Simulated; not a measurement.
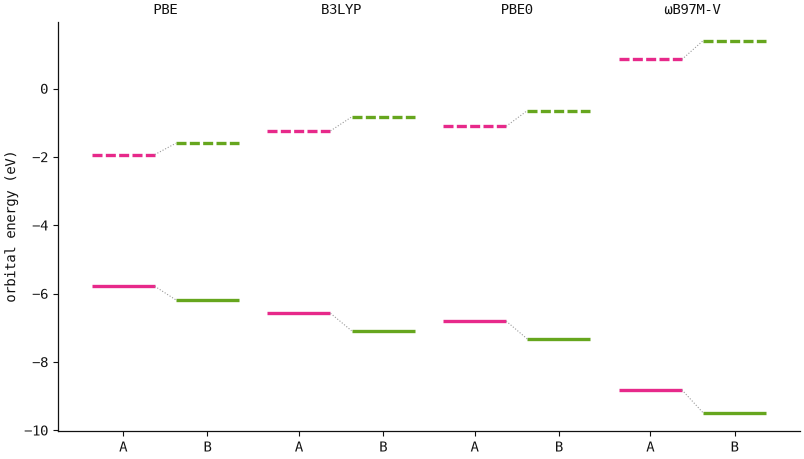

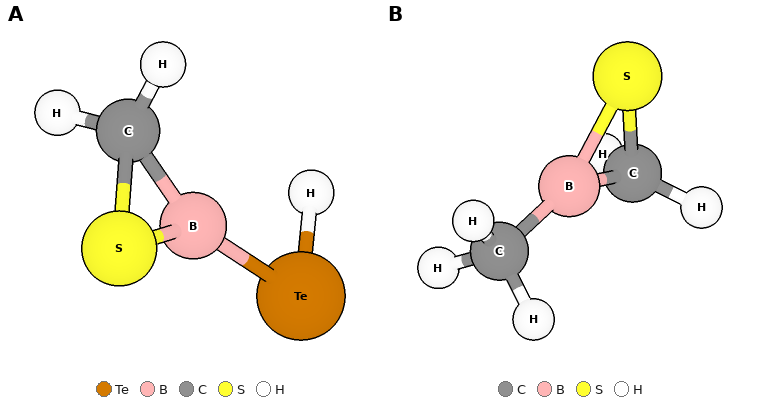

One change: A, CH₃BSTe (SMILES [TeH]B1CS1), becomes B, C₂H₅BS (SMILES CB1CS1). TeH on B is replaced by CH₃. HOMO (solid) and LUMO (dashed) computed in def2-TZVPP at PBE0-D4/def2-TZVP geometries, both minima by their frequencies, gas phase. Empty levels above zero depend strongly on the basis.

What does the change do to HOMO and LUMO?

Answer. PBE: the HOMO falls by 0.40 eV, the LUMO rises by 0.33 eV, and the separation goes from 3.85 to 4.58 eV. B3LYP: the HOMO falls by 0.51 eV, the LUMO rises by 0.41 eV, and the separation goes from 5.34 to 6.26 eV. PBE0: the HOMO falls by 0.52 eV, the LUMO rises by 0.46 eV, and the separation goes from 5.70 to 6.68 eV. ωB97M-V: the HOMO falls by 0.67 eV, the LUMO rises by 0.55 eV, and the separation goes from 9.67 to 10.88 eV.

Do the functionals agree on the effect?

Answer. They agree on the direction for both levels; the HOMO shift lies between −0.67 and −0.40 eV and the LUMO shift between 0.33 and 0.55 eV, while the separations themselves differ by up to 6.3 eV between functionals.

Caveats: core potentials past krypton; spin-orbit coupling is left out, and with Te it can shift these values.
